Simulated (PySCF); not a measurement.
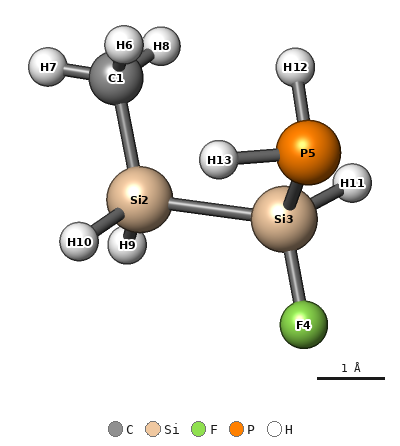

Fig. 1: The structure as given in the input (ball-and-stick view, seen at a tilt; atoms are numbered from 1 in the order of the input). Bond lengths as drawn: C–H 1.10 Å, C–Si 1.89 Å, F–Si 1.64 Å, H–P 1.43 Å, H–Si 1.50 Å, P–Si 2.26 Å and Si–Si 2.34 Å.

**CH8FPSi2: one change and its effect**

System: CH8FPSi2.
Method of run 1: TDDFT HF/def2-SVPD, vertical, gas phase, core orbitals frozen in the response (PySCF 2.14.0).

The geometry comes from this level: PBE0-D3(BJ)/def2-SVP. Text and figures count atoms from 1; the logs count them from 0 in places.

**Input file, run 1**
```
{"job": {"kind": "uv", "xc": "HF", "basis": "def2-SVPD", "ip": true}, "charge": 0, "multiplicity": 1}
C      1.773172     0.487592     0.433085
Si     0.744478    -0.090712    -1.037095
Si    -1.259286    -1.016875    -0.255299
F     -2.179520    -1.468979    -1.530292
P     -2.465967     0.431019     0.997709
H      1.221598     1.233611     1.025275
H      2.711773     0.948608     0.089660
H      2.028996    -0.355416     1.092561
H      1.505530    -1.084371    -1.857949
H      0.387967     1.069953    -1.913615
H     -1.042894    -2.225513     0.598873
H     -1.448344     0.451198     2.004200
H     -1.970360     1.602298     0.344251
```

The first line tells a small driver script what to run in PySCF; the rest is the geometry in Å.

Launched with:
```bash
OMP_NUM_THREADS=1 python <driver script> task.json out
```

Hardware: 1 CPU thread, shared host.

**Output (run 1)**
```
final grid: 101568 points
cycle   1  E = -1060.1618743289  dE = -7.515e-02  |g| = 5.279e-01  |ddm| = 3.761e+00
cycle   2  E = -1060.2320849665  dE = -7.021e-02  |g| = 3.013e-01  |ddm| = 9.974e-01
cycle   3  E = -1060.2496262720  dE = -1.754e-02  |g| = 6.280e-02  |ddm| = 3.106e-01
cycle   4  E = -1060.2514216666  dE = -1.795e-03  |g| = 1.248e-02  |ddm| = 1.884e-01
cycle   5  E = -1060.2515267741  dE = -1.051e-04  |g| = 3.583e-03  |ddm| = 4.137e-02
cycle   6  E = -1060.2515386225  dE = -1.185e-05  |g| = 1.015e-03  |ddm| = 1.356e-02
cycle   7  E = -1060.2515396967  dE = -1.074e-06  |g| = 2.670e-04  |ddm| = 3.761e-03
cycle   8  E = -1060.2515397684  dE = -7.167e-08  |g| = 7.727e-05  |ddm| = 1.052e-03
cycle   9  E = -1060.2515397738  dE = -5.374e-09  |g| = 2.835e-05  |ddm| = 2.630e-04
cycle  10  E = -1060.2515397745  dE = -7.465e-10  |g| = 7.874e-06  |ddm| = 1.036e-04
converged SCF energy = -1060.2515397745

Static polarisability (au): isotropic 90.735, principal 79.780 85.991 106.432

Singlet excitations
state   eV       nm        f      main configurations
  1   6.6239    187.2   0.07344   H->L 0.26, H->L+1 0.19, H->L+4 0.18
  2   6.9087    179.5   0.07175   H->L+4 0.39, H->L 0.24
  3   7.3030    169.8   0.08596   H->L+1 0.27, H->L+3 0.16, H->L+5 0.12
  4   7.3330    169.1   0.36243   H->L+3 0.43, H->L+2 0.23, H->L+1 0.12
  5   8.1840    151.5   0.07362   H-1->L 0.38, H-1->L+5 0.10
  6   8.2694    149.9   0.11264   H->L+6 0.20, H-1->L+3 0.13, H->L+8 0.10
  7   8.4820    146.2   0.04269   H->L+6 0.17, H->L+1 0.14, H-1->L+1 0.13
  8   8.9267    138.9   0.22360   H->L+5 0.14, H->L+2 0.09
  9   8.9561    138.4   0.04614   H-2->L+1 0.26, H-2->L 0.18, H->L+5 0.11
 10   9.0577    136.9   0.03651   H-1->L+3 0.17, H-2->L+4 0.15, H->L+2 0.10

Triplet excitations (Tamm-Dancoff, eV): 5.4018 5.5290 5.9749 6.4279
Vertical ionisation energy (delta-SCF) = 8.6271 eV
```

Run 2 used a changed input.

**The two runs side by side**

```csv
quantity,run 1,run 2
outcome,converged,converged
total energy (hartree),−1060.251540,−1062.734361
HOMO (eV),−9.81,−9.15
LUMO (eV),2.21,1.09
dipole moment (D),2.83,2.76
lowest excitation (eV),6.62,5.89
SCF iterations,10,12
strongest computed line (eV),7.33,6.69
basis functions,179,179
wall time (shared host),26 s,80 s
```

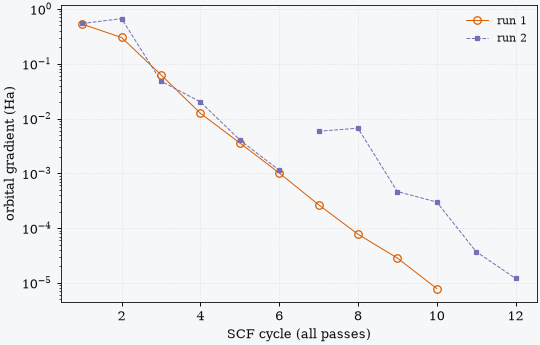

Fig. 2: Convergence of the two runs: orbital gradient against the SCF cycle. A break in a curve parts two SCF passes (coarse and final grid). Run 1 takes 10 cycles in all, and run 2 takes 12.

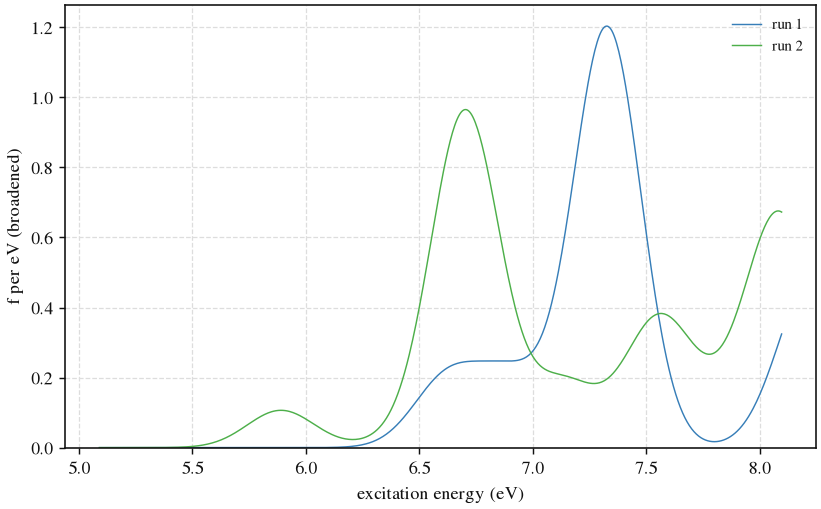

Fig. 3: Absorption of the two runs from their computed states, each broadened by a Gaussian of 0.35 eV full width; the range ends where the shorter list of states ends.

What was changed in the input?

The change (lines with − go, lines with + come):
```diff
-"xc": "HF"
+"xc": "wB97X-D"
```

The total energies belong to different methods, so their difference says nothing on which is more stable or more accurate. The HOMO goes from −9.81 to −9.15 eV. The LUMO goes from 2.21 to 1.09 eV. The dipole moment goes from 2.83 to 2.76 D. The lowest excitation goes from 6.62 to 5.89 eV. The strongest computed line goes from 7.33 to 6.69 eV (the strongest in each run, whichever transition that is). The method changes from HF to wB97X-D. The SCF takes 12 iterations against 10.

**Output (run 2)**
```
coarse grid: 12008 points
cycle   1  E = -1062.5364170818  dE = -6.090e-02  |g| = 5.426e-01  |ddm| = 3.912e+00
cycle   2  E = -1062.5281380452  dE =  8.279e-03  |g| = 6.654e-01  |ddm| = 1.121e+00
cycle   3  E = -1062.6008901538  dE = -7.275e-02  |g| = 4.820e-02  |ddm| = 4.859e-01
cycle   4  E = -1062.6014903380  dE = -6.002e-04  |g| = 2.010e-02  |ddm| = 1.102e-01
cycle   5  E = -1062.6016272648  dE = -1.369e-04  |g| = 4.071e-03  |ddm| = 4.751e-02
cycle   6  E = -1062.6016341208  dE = -6.856e-06  |g| = 1.138e-03  |ddm| = 1.092e-02
final grid: 101568 points
cycle   7  E = -1062.7343531076  dE = -6.945e-05  |g| = 5.852e-03  |ddm| = 9.469e-02
cycle   8  E = -1062.7343536424  dE = -5.348e-07  |g| = 6.654e-03  |ddm| = 1.679e-02
cycle   9  E = -1062.7343608319  dE = -7.189e-06  |g| = 4.645e-04  |ddm| = 4.483e-03
cycle  10  E = -1062.7343609047  dE = -7.280e-08  |g| = 2.986e-04  |ddm| = 1.770e-03
cycle  11  E = -1062.7343609302  dE = -2.555e-08  |g| = 3.717e-05  |ddm| = 5.317e-04
cycle  12  E = -1062.7343609311  dE = -8.463e-10  |g| = 1.203e-05  |ddm| = 1.652e-04
converged SCF energy = -1062.7343609311

Static polarisability (au): isotropic 96.995, principal 83.735 92.149 115.101

Singlet excitations
state   eV       nm        f      main configurations
  1   5.8901    210.5   0.03965   H->L 0.80, H->L+3 0.10
  2   6.3984    193.8   0.00682   H->L+3 0.53, H->L+1 0.28
  3   6.6916    185.3   0.29707   H->L+1 0.40, H->L+2 0.33
  4   6.7580    183.5   0.06593   H->L+2 0.52, H->L+1 0.23, H->L+3 0.13
  5   7.1358    173.7   0.06811   H-1->L 0.77
  6   7.5477    164.3   0.12679   H->L+5 0.26, H->L+4 0.24, H-1->L+1 0.23
  7   7.6305    162.5   0.00608   H->L+6 0.34, H->L+4 0.18, H->L+5 0.18
  8   7.7667    159.6   0.02327   H-2->L 0.69
  9   7.9907    155.2   0.03310   H-1->L+1 0.52, H->L+5 0.11, H->L+4 0.09
 10   8.0968    153.1   0.22272   H-1->L+3 0.26, H->L+6 0.21, H->L+5 0.17

Triplet excitations (Tamm-Dancoff, eV): 5.2623 5.6663 5.7161 6.2326
Vertical ionisation energy (delta-SCF) = 9.3514 eV
```

Hardware for the timed runs behind this: one thread of Arm Neoverse N1. The machines were shared with other jobs.
